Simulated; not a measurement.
Molecular dynamics, with input and output: BH$_{2}$SClF$_{2}$ (part 1 of 3)

- system: BH$_{2}$SClF$_{2}$
- method: RKS PBE-D4/6-31G*

It belongs to a series of runs on one base structure; here: dynamics from the highest image of the converged band.

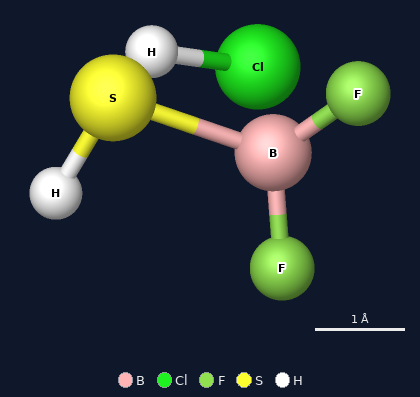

**Figure 1.** The structure as given in the input (ball-and-stick view, seen at a tilt). Bond lengths as drawn: B–F 1.33 to 1.34 Å, B–S 1.99 Å, Cl–H 1.57 Å and H–S 1.36 Å.

**Input file**
```yaml
crystal:
  periodic: [false, false, false]
  atoms:
    - { symbol: B, position_ang: [0.067852, -0.336887, -0.064529] }
    - { symbol: Cl, position_ang: [-0.194943, 0.102297, 2.106885] }
    - { symbol: F, position_ang: [1.197853, 0.28336, -0.408316] }
    - { symbol: F, position_ang: [-1.096247, -0.037712, -0.647017] }
    - { symbol: S, position_ang: [0.34932, -2.272726, 0.308564] }
    - { symbol: H, position_ang: [-0.968545, -2.602248, 0.246633] }
    - { symbol: H, position_ang: [0.12691, -1.384982, 1.701179] }
basis:
  gaussian: { orbitals: "6-31G*" }
hamiltonian:
  xc: pbe
  dispersion: d4
md:
  timestep: 0.5
  n_steps: 200
  ensemble: nve
  temperature: 100.0
  initial_velocities: maxwell_boltzmann
  seed: 11393
```

Command:
```bash
dft run input.yaml --threads 2 --pin off --max-ram 3072MiB --backend cpu --events-out ev --progress --plain --runs-dir out
```

**Output**
```
Engine: dft, aarch64-unknown-linux-gnu
Functional definition: PBE
  parameter kappa = 0.804
  parameter beta = 0.06672455060314922
  exchange = pbe_x(kappa = kappa, mu = beta*pi^2/3)
  correlation = pbe_c(beta = beta)
926 factors; their error is unknown
mean field evaluation 1: about -29484.7107 eV, gradient 3.5e1 eV
mean field evaluation 2: about -29480.4984 eV, gradient 6.5e1 eV
mean field evaluation 4: about -29486.6560 eV, gradient 1.0e0 eV
mean field evaluation 8: about -29486.6562 eV, gradient 4.3e-2 eV
mean field evaluation 16: about -29486.6038 eV, gradient 2.1e-4 eV
mean field -29486.60376663 eV, -1083.6127016856 hartree, gradient 3.0e-5 eV, S^2 0.000000; 0 other end points of the search recorded, 0 dependent functions left out
the calculation of the forces begins
reference -29486.60379195 eV, -1083.6127026163 hartree; 29, 29 occupied and 58, 58 virtual orbitals, 926 factors
md step     0: t =     0.00 fs  T =   100.0 K  F+E_penalty+E_count = -29486.77444030 eV  E_kin = 0.064630 eV  conserved = -29486.70981030 eV  (27 SCF iters)
these checks for a lower state are left out or cut short: starts, cluster_reference, orbital_swaps, neighbouring_geometries, increment
926 factors; their error is unknown
mean field -29486.60344631 eV, -1083.6126899143 hartree, gradient 7.5e-6 eV, S^2 0.000000; 0 other end points of the search recorded, 0 dependent functions left out
the calculation of the forces begins
reference -29486.60347163 eV, -1083.6126908448 hartree; 29, 29 occupied and 58, 58 virtual orbitals, 926 factors
md step     1: t =     0.50 fs  T =    99.4 K  F+E_penalty+E_count = -29486.77405042 eV  E_kin = 0.064241 eV  conserved = -29486.70980917 eV  (31 SCF iters)
[... from here on the SCF iterations and repeated set-up lines of each step are left out, up to the last step ...]
md step     2: t =     1.00 fs  T =    97.6 K  F+E_penalty+E_count = -29486.77290296 eV  E_kin = 0.063097 eV  conserved = -29486.70980629 eV  (31 SCF iters)
md step     3: t =     1.50 fs  T =    94.8 K  F+E_penalty+E_count = -29486.77104292 eV  E_kin = 0.061241 eV  conserved = -29486.70980179 eV  (31 SCF iters)
md step     4: t =     2.00 fs  T =    90.9 K  F+E_penalty+E_count = -29486.76854133 eV  E_kin = 0.058745 eV  conserved = -29486.70979593 eV  (31 SCF iters)
md step     5: t =     2.50 fs  T =    86.2 K  F+E_penalty+E_count = -29486.76549200 eV  E_kin = 0.055703 eV  conserved = -29486.70978879 eV  (31 SCF iters)
md step     6: t =     3.00 fs  T =    80.8 K  F+E_penalty+E_count = -29486.76200833 eV  E_kin = 0.052228 eV  conserved = -29486.70978082 eV  (31 SCF iters)
md step     7: t =     3.50 fs  T =    75.0 K  F+E_penalty+E_count = -29486.75821816 eV  E_kin = 0.048446 eV  conserved = -29486.70977202 eV  (30 SCF iters)
md step     8: t =     4.00 fs  T =    68.8 K  F+E_penalty+E_count = -29486.75426004 eV  E_kin = 0.044497 eV  conserved = -29486.70976298 eV  (31 SCF iters)
md step     9: t =     4.50 fs  T =    62.7 K  F+E_penalty+E_count = -29486.75027723 eV  E_kin = 0.040523 eV  conserved = -29486.70975397 eV  (31 SCF iters)
md step    10: t =     5.00 fs  T =    56.7 K  F+E_penalty+E_count = -29486.74641296 eV  E_kin = 0.036668 eV  conserved = -29486.70974530 eV  (22 SCF iters)
md step    11: t =     5.50 fs  T =    51.2 K  F+E_penalty+E_count = -29486.74280527 eV  E_kin = 0.033068 eV  conserved = -29486.70973727 eV  (22 SCF iters)
md step    12: t =     6.00 fs  T =    46.2 K  F+E_penalty+E_count = -29486.73958221 eV  E_kin = 0.029852 eV  conserved = -29486.70973015 eV  (22 SCF iters)
md step    13: t =     6.50 fs  T =    42.0 K  F+E_penalty+E_count = -29486.73685735 eV  E_kin = 0.027133 eV  conserved = -29486.70972417 eV  (22 SCF iters)
md step    14: t =     7.00 fs  T =    38.7 K  F+E_penalty+E_count = -29486.73472577 eV  E_kin = 0.025006 eV  conserved = -29486.70971943 eV  (22 SCF iters)
md step    15: t =     7.50 fs  T =    36.4 K  F+E_penalty+E_count = -29486.73326137 eV  E_kin = 0.023545 eV  conserved = -29486.70971631 eV  (23 SCF iters)
md step    16: t =     8.00 fs  T =    35.3 K  F+E_penalty+E_count = -29486.73251365 eV  E_kin = 0.022799 eV  conserved = -29486.70971480 eV  (23 SCF iters)
md step    17: t =     8.50 fs  T =    35.3 K  F+E_penalty+E_count = -29486.73250672 eV  E_kin = 0.022792 eV  conserved = -29486.70971490 eV  (22 SCF iters)
md step    18: t =     9.00 fs  T =    36.4 K  F+E_penalty+E_count = -29486.73323875 eV  E_kin = 0.023522 eV  conserved = -29486.70971671 eV  (23 SCF iters)
md step    19: t =     9.50 fs  T =    38.6 K  F+E_penalty+E_count = -29486.73468197 eV  E_kin = 0.024962 eV  conserved = -29486.70972000 eV  (23 SCF iters)
md step    20: t =    10.00 fs  T =    41.9 K  F+E_penalty+E_count = -29486.73678436 eV  E_kin = 0.027060 eV  conserved = -29486.70972471 eV  (28 SCF iters)
md step    21: t =    10.50 fs  T =    46.0 K  F+E_penalty+E_count = -29486.73947152 eV  E_kin = 0.029741 eV  conserved = -29486.70973066 eV  (31 SCF iters)
md step    22: t =    11.00 fs  T =    50.9 K  F+E_penalty+E_count = -29486.74264953 eV  E_kin = 0.032912 eV  conserved = -29486.70973768 eV  (31 SCF iters)
md step    23: t =    11.50 fs  T =    56.4 K  F+E_penalty+E_count = -29486.74620818 eV  E_kin = 0.036463 eV  conserved = -29486.70974552 eV  (31 SCF iters)
md step    24: t =    12.00 fs  T =    62.3 K  F+E_penalty+E_count = -29486.75002483 eV  E_kin = 0.040271 eV  conserved = -29486.70975403 eV  (31 SCF iters)
md step    25: t =    12.50 fs  T =    68.4 K  F+E_penalty+E_count = -29486.75396810 eV  E_kin = 0.044205 eV  conserved = -29486.70976284 eV  (31 SCF iters)
md step    26: t =    13.00 fs  T =    74.5 K  F+E_penalty+E_count = -29486.75790243 eV  E_kin = 0.048131 eV  conserved = -29486.70977191 eV  (31 SCF iters)
md step    27: t =    13.50 fs  T =    80.3 K  F+E_penalty+E_count = -29486.76169139 eV  E_kin = 0.051911 eV  conserved = -29486.70978073 eV  (31 SCF iters)
md step    28: t =    14.00 fs  T =    85.7 K  F+E_penalty+E_count = -29486.76520270 eV  E_kin = 0.055414 eV  conserved = -29486.70978920 eV  (31 SCF iters)
md step    29: t =    14.50 fs  T =    90.5 K  F+E_penalty+E_count = -29486.76831180 eV  E_kin = 0.058515 eV  conserved = -29486.70979700 eV  (30 SCF iters)
md step    30: t =    15.00 fs  T =    94.5 K  F+E_penalty+E_count = -29486.77090643 eV  E_kin = 0.061103 eV  conserved = -29486.70980384 eV  (31 SCF iters)
md step    31: t =    15.50 fs  T =    97.6 K  F+E_penalty+E_count = -29486.77289176 eV  E_kin = 0.063082 eV  conserved = -29486.70980991 eV  (30 SCF iters)
md step    32: t =    16.00 fs  T =    99.6 K  F+E_penalty+E_count = -29486.77419381 eV  E_kin = 0.064380 eV  conserved = -29486.70981414 eV  (30 SCF iters)
md step    33: t =    16.50 fs  T =   100.5 K  F+E_penalty+E_count = -29486.77476737 eV  E_kin = 0.064951 eV  conserved = -29486.70981623 eV  (30 SCF iters)
md step    34: t =    17.00 fs  T =   100.2 K  F+E_penalty+E_count = -29486.77460230 eV  E_kin = 0.064786 eV  conserved = -29486.70981600 eV  (29 SCF iters)
md step    35: t =    17.50 fs  T =    98.9 K  F+E_penalty+E_count = -29486.77373034 eV  E_kin = 0.063918 eV  conserved = -29486.70981273 eV  (30 SCF iters)
md step    36: t =    18.00 fs  T =    96.6 K  F+E_penalty+E_count = -29486.77223319 eV  E_kin = 0.062428 eV  conserved = -29486.70980547 eV  (30 SCF iters)
md step    37: t =    18.50 fs  T =    93.5 K  F+E_penalty+E_count = -29486.77025087 eV  E_kin = 0.060456 eV  conserved = -29486.70979464 eV  (30 SCF iters)
md step    38: t =    19.00 fs  T =    90.1 K  F+E_penalty+E_count = -29486.76798339 eV  E_kin = 0.058204 eV  conserved = -29486.70977981 eV  (30 SCF iters)
md step    39: t =    19.50 fs  T =    86.5 K  F+E_penalty+E_count = -29486.76569125 eV  E_kin = 0.055930 eV  conserved = -29486.70976159 eV  (28 SCF iters)
md step    40: t =    20.00 fs  T =    83.5 K  F+E_penalty+E_count = -29486.76368556 eV  E_kin = 0.053944 eV  conserved = -29486.70974106 eV  (30 SCF iters)
md step    41: t =    20.50 fs  T =    81.4 K  F+E_penalty+E_count = -29486.76230884 eV  E_kin = 0.052589 eV  conserved = -29486.70972008 eV  (30 SCF iters)
md step    42: t =    21.00 fs  T =    80.8 K  F+E_penalty+E_count = -29486.76190509 eV  E_kin = 0.052204 eV  conserved = -29486.70970109 eV  (30 SCF iters)
md step    43: t =    21.50 fs  T =    82.2 K  F+E_penalty+E_count = -29486.76278149 eV  E_kin = 0.053095 eV  conserved = -29486.70968677 eV  (30 SCF iters)
md step    44: t =    22.00 fs  T =    85.9 K  F+E_penalty+E_count = -29486.76516729 eV  E_kin = 0.055488 eV  conserved = -29486.70967950 eV  (30 SCF iters)
md step    45: t =    22.50 fs  T =    92.1 K  F+E_penalty+E_count = -29486.76917761 eV  E_kin = 0.059497 eV  conserved = -29486.70968082 eV  (29 SCF iters)
md step    46: t =    23.00 fs  T =   100.7 K  F+E_penalty+E_count = -29486.77479058 eV  E_kin = 0.065100 eV  conserved = -29486.70969104 eV  (29 SCF iters)
md step    47: t =    23.50 fs  T =   111.6 K  F+E_penalty+E_count = -29486.78184396 eV  E_kin = 0.072135 eV  conserved = -29486.70970911 eV  (31 SCF iters)
md step    48: t =    24.00 fs  T =   124.3 K  F+E_penalty+E_count = -29486.79005330 eV  E_kin = 0.080321 eV  conserved = -29486.70973253 eV  (31 SCF iters)
md step    49: t =    24.50 fs  T =   138.2 K  F+E_penalty+E_count = -29486.79904912 eV  E_kin = 0.089291 eV  conserved = -29486.70975827 eV  (30 SCF iters)
md step    50: t =    25.00 fs  T =   152.6 K  F+E_penalty+E_count = -29486.80842495 eV  E_kin = 0.098642 eV  conserved = -29486.70978317 eV  (31 SCF iters)
md step    51: t =    25.50 fs  T =   167.1 K  F+E_penalty+E_count = -29486.81778764 eV  E_kin = 0.107983 eV  conserved = -29486.70980443 eV  (30 SCF iters)
md step    52: t =    26.00 fs  T =   181.0 K  F+E_penalty+E_count = -29486.82680136 eV  E_kin = 0.116981 eV  conserved = -29486.70982005 eV  (30 SCF iters)
md step    53: t =    26.50 fs  T =   194.0 K  F+E_penalty+E_count = -29486.83521977 eV  E_kin = 0.125391 eV  conserved = -29486.70982894 eV  (30 SCF iters)
md step    54: t =    27.00 fs  T =   205.9 K  F+E_penalty+E_count = -29486.84290362 eV  E_kin = 0.133073 eV  conserved = -29486.70983074 eV  (30 SCF iters)
md step    55: t =    27.50 fs  T =   216.6 K  F+E_penalty+E_count = -29486.84982569 eV  E_kin = 0.139999 eV  conserved = -29486.70982631 eV  (30 SCF iters)
md step    56: t =    28.00 fs  T =   226.3 K  F+E_penalty+E_count = -29486.85606205 eV  E_kin = 0.146246 eV  conserved = -29486.70981594 eV  (30 SCF iters)
md step    57: t =    28.50 fs  T =   235.2 K  F+E_penalty+E_count = -29486.86177895 eV  E_kin = 0.151977 eV  conserved = -29486.70980149 eV  (30 SCF iters, 3 dispersion substeps)
md step    58: t =    29.00 fs  T =   243.6 K  F+E_penalty+E_count = -29486.86720981 eV  E_kin = 0.157425 eV  conserved = -29486.70978442 eV  (27 SCF iters, 3 dispersion substeps)
md step    59: t =    29.50 fs  T =   252.0 K  F+E_penalty+E_count = -29486.87263023 eV  E_kin = 0.162864 eV  conserved = -29486.70976632 eV  (30 SCF iters, 3 dispersion substeps)
md step    60: t =    30.00 fs  T =   260.8 K  F+E_penalty+E_count = -29486.87832974 eV  E_kin = 0.168580 eV  conserved = -29486.70974972 eV  (30 SCF iters, 3 dispersion substeps)
md step    61: t =    30.50 fs  T =   270.5 K  F+E_penalty+E_count = -29486.88457775 eV  E_kin = 0.174841 eV  conserved = -29486.70973651 eV  (30 SCF iters, 3 dispersion substeps)
md step    62: t =    31.00 fs  T =   281.4 K  F+E_penalty+E_count = -29486.89158909 eV  E_kin = 0.181860 eV  conserved = -29486.70972949 eV  (30 SCF iters, 3 dispersion substeps)
md step    63: t =    31.50 fs  T =   293.6 K  F+E_penalty+E_count = -29486.89948392 eV  E_kin = 0.189753 eV  conserved = -29486.70973103 eV  (30 SCF iters, 3 dispersion substeps)
md step    64: t =    32.00 fs  T =   307.1 K  F+E_penalty+E_count = -29486.90824918 eV  E_kin = 0.198505 eV  conserved = -29486.70974379 eV  (30 SCF iters, 3 dispersion substeps)
md step    65: t =    32.50 fs  T =   321.7 K  F+E_penalty+E_count = -29486.91770276 eV  E_kin = 0.207933 eV  conserved = -29486.70976937 eV  (30 SCF iters, 3 dispersion substeps)
md step    66: t =    33.00 fs  T =   336.8 K  F+E_penalty+E_count = -29486.92747227 eV  E_kin = 0.217665 eV  conserved = -29486.70980764 eV  (29 SCF iters, 3 dispersion substeps)
md step    67: t =    33.50 fs  T =   351.5 K  F+E_penalty+E_count = -29486.93700180 eV  E_kin = 0.227146 eV  conserved = -29486.70985607 eV  (30 SCF iters, 3 dispersion substeps)
md step    68: t =    34.00 fs  T =   364.7 K  F+E_penalty+E_count = -29486.94560216 eV  E_kin = 0.235695 eV  conserved = -29486.70990762 eV  (30 SCF iters, 3 dispersion substeps)
md step    69: t =    34.50 fs  T =   375.4 K  F+E_penalty+E_count = -29486.95256374 eV  E_kin = 0.242613 eV  conserved = -29486.70995110 eV  (30 SCF iters, 3 dispersion substeps)
md step    70: t =    35.00 fs  T =   382.7 K  F+E_penalty+E_count = -29486.95733163 eV  E_kin = 0.247360 eV  conserved = -29486.70997122 eV  (29 SCF iters, 3 dispersion substeps)
md step    71: t =    35.50 fs  T =   386.5 K  F+E_penalty+E_count = -29486.95972543 eV  E_kin = 0.249771 eV  conserved = -29486.70995463 eV  (29 SCF iters, 3 dispersion substeps)
md step    72: t =    36.00 fs  T =   387.2 K  F+E_penalty+E_count = -29486.96013424 eV  E_kin = 0.250239 eV  conserved = -29486.70989519 eV  (30 SCF iters, 3 dispersion substeps)
md step    73: t =    36.50 fs  T =   386.5 K  F+E_penalty+E_count = -29486.95959318 eV  E_kin = 0.249792 eV  conserved = -29486.70980073 eV  (29 SCF iters, 3 dispersion substeps)
md step    74: t =    37.00 fs  T =   386.7 K  F+E_penalty+E_count = -29486.95964323 eV  E_kin = 0.249947 eV  conserved = -29486.70969575 eV  (29 SCF iters, 3 dispersion substeps)
md step    75: t =    37.50 fs  T =   390.4 K  F+E_penalty+E_count = -29486.96194435 eV  E_kin = 0.252328 eV  conserved = -29486.70961613 eV  (29 SCF iters, 3 dispersion substeps)
md step    76: t =    38.00 fs  T =   399.4 K  F+E_penalty+E_count = -29486.96773541 eV  E_kin = 0.258142 eV  conserved = -29486.70959364 eV  (29 SCF iters, 3 dispersion substeps)
md step    77: t =    38.50 fs  T =   414.2 K  F+E_penalty+E_count = -29486.97736001 eV  E_kin = 0.267719 eV  conserved = -29486.70964057 eV  (27 SCF iters, 3 dispersion substeps)
md step    78: t =    39.00 fs  T =   433.8 K  F+E_penalty+E_count = -29486.99008809 eV  E_kin = 0.280346 eV  conserved = -29486.70974255 eV  (29 SCF iters, 3 dispersion substeps)
md step    79: t =    39.50 fs  T =   455.6 K  F+E_penalty+E_count = -29487.00433707 eV  E_kin = 0.294472 eV  conserved = -29486.70986536 eV  (29 SCF iters, 3 dispersion substeps)
md step    80: t =    40.00 fs  T =   476.9 K  F+E_penalty+E_count = -29487.01819459 eV  E_kin = 0.308224 eV  conserved = -29486.70997058 eV  (29 SCF iters, 3 dispersion substeps)
md step    81: t =    40.50 fs  T =   495.1 K  F+E_penalty+E_count = -29487.03000871 eV  E_kin = 0.319978 eV  conserved = -29486.71003051 eV  (29 SCF iters, 3 dispersion substeps)
md step    82: t =    41.00 fs  T =   508.7 K  F+E_penalty+E_count = -29487.03881840 eV  E_kin = 0.328783 eV  conserved = -29486.71003590 eV  (29 SCF iters, 3 dispersion substeps)
md step    83: t =    41.50 fs  T =   517.6 K  F+E_penalty+E_count = -29487.04451019 eV  E_kin = 0.334516 eV  conserved = -29486.70999378 eV  (29 SCF iters, 3 dispersion substeps)
md step    84: t =    42.00 fs  T =   522.7 K  F+E_penalty+E_count = -29487.04772216 eV  E_kin = 0.337801 eV  conserved = -29486.70992082 eV  (29 SCF iters, 3 dispersion substeps)
md step    85: t =    42.50 fs  T =   525.7 K  F+E_penalty+E_count = -29487.04959049 eV  E_kin = 0.339754 eV  conserved = -29486.70983664 eV  (29 SCF iters, 3 dispersion substeps)
md step    86: t =    43.00 fs  T =   528.7 K  F+E_penalty+E_count = -29487.05144221 eV  E_kin = 0.341684 eV  conserved = -29486.70975857 eV  (30 SCF iters, 3 dispersion substeps)
md step    87: t =    43.50 fs  T =   533.5 K  F+E_penalty+E_count = -29487.05451139 eV  E_kin = 0.344810 eV  conserved = -29486.70970131 eV  (30 SCF iters, 3 dispersion substeps)
md step    88: t =    44.00 fs  T =   541.6 K  F+E_penalty+E_count = -29487.05970925 eV  E_kin = 0.350035 eV  conserved = -29486.70967436 eV  (29 SCF iters, 3 dispersion substeps)
md step    89: t =    44.50 fs  T =   553.6 K  F+E_penalty+E_count = -29487.06746563 eV  E_kin = 0.357783 eV  conserved = -29486.70968309 eV  (29 SCF iters, 3 dispersion substeps)
md step    90: t =    45.00 fs  T =   569.3 K  F+E_penalty+E_count = -29487.07763901 eV  E_kin = 0.367910 eV  conserved = -29486.70972885 eV  (29 SCF iters, 3 dispersion substeps)
md step    91: t =    45.50 fs  T =   587.5 K  F+E_penalty+E_count = -29487.08950001 eV  E_kin = 0.379692 eV  conserved = -29486.70980830 eV  (29 SCF iters, 3 dispersion substeps)
md step    92: t =    46.00 fs  T =   606.4 K  F+E_penalty+E_count = -29487.10179990 eV  E_kin = 0.391890 eV  conserved = -29486.70990983 eV  (29 SCF iters, 3 dispersion substeps)
md step    93: t =    46.50 fs  T =   623.5 K  F+E_penalty+E_count = -29487.11295299 eV  E_kin = 0.402938 eV  conserved = -29486.71001525 eV  (28 SCF iters, 3 dispersion substeps)
```

Time and hardware: the PBE-D4/6-31G* dynamics run behind this (7 atoms in its input) needed 4.5 min (wall time) on 2 threads of Arm Neoverse V1, with a peak memory of 0.12 GiB. The host was shared, and the program was a development build.
